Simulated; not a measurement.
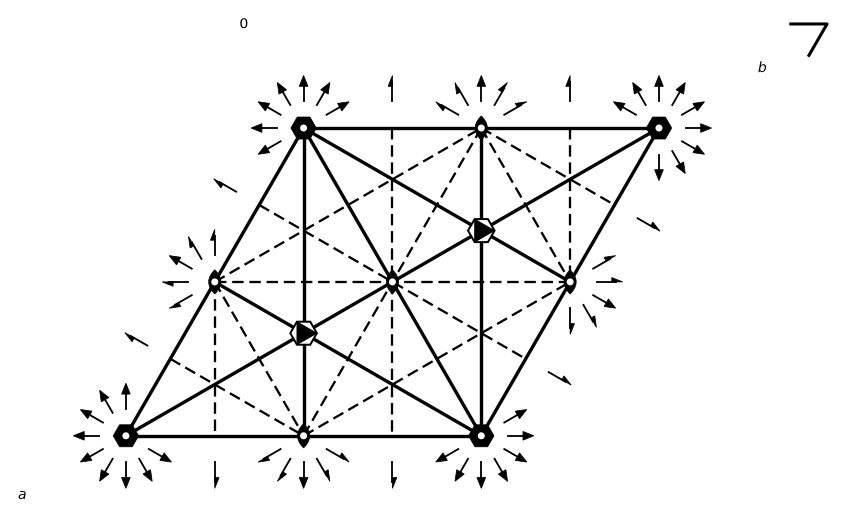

Symmetry elements of a space group, projected down c, computed from the operations of a computed or model structure of composition ThSi2.

Symbols follow the International Tables: origin at the upper left, the third axis towards the viewer; heavy, dashed, dotted, dash-dotted and dash-dot-dot lines are mirror, in-plane glide, out-of-plane glide, diagonal (n; with arrows d) and double (e) glide planes seen edge on; arrows at the rim are 2 (full head) and 2₁ (half head) axes in the plane; the corner sign is a plane parallel to the page; fractions are heights. Handed screw axes carry their printed symbol instead of tails.

Which space group is it?

No. 191, P6/mmm; primitive hexagonal, point group 6/mmm, 24 general positions a cell.

List the elements shown.

−6 axes along c at (1/3, 2/3), (2/3, 1/3); 6 axes along c at (0, 0); 2 axes along c at (0, 1/2), (1/2, 0), (1/2, 1/2); inversion centres at (0, 0), (0, 1/2), (1/2, 0), (1/2, 1/2); mirror planes holding c and [1 1 0] or [1 2 0] or [2 1 0] or [−1 1 0]; in-plane glide planes holding c and [1 1 0] or [1 2 0] or [2 1 0] or [−1 1 0]; mirror planes normal to a*, at x = 0; b glide planes normal to a*, at x = 1/2; mirror planes normal to b*, at y = 0; a glide planes normal to b*, at y = 1/2; a mirror plane normal to c at height 0; 2 axes along [1 1 0] at height 0; 2 axes along [1 2 0] at height 0; 2 axes along [2 1 0] at height 0; 2 axes along [−1 1 0] at height 0; 2 axes along a at height 0; 2 axes along b at height 0; 2₁ axes along [1 1 0] at height 0; 2₁ axes along [1 2 0] at height 0; 2₁ axes along [2 1 0] at height 0; 2₁ axes along [−1 1 0] at height 0; 2₁ axes along a at height 0; 2₁ axes along b at height 0. Heights repeat every half period; positions are (a, b) fractions, modulo 1.

Write the general positions (in any order).

x, y, z; −x, −y, −z; x−y, x, z; −x+y, −x, −z; −y, x−y, z; y, −x+y, −z; −x, −y, z; x, y, −z; −x+y, −x, z; x−y, x, −z; y, −x+y, z; −y, x−y, −z; −y, −x, −z; y, x, z; −x, −x+y, −z; x, x−y, z; −x+y, y, −z; x−y, −y, z; y, x, −z; −y, −x, z; x, x−y, −z; −x, −x+y, z; x−y, −y, −z; −x+y, y, z

Run time: the calculation behind this (3 atoms in its input) took 24 s of wall time on one thread (processor not recorded). The program was a development build.
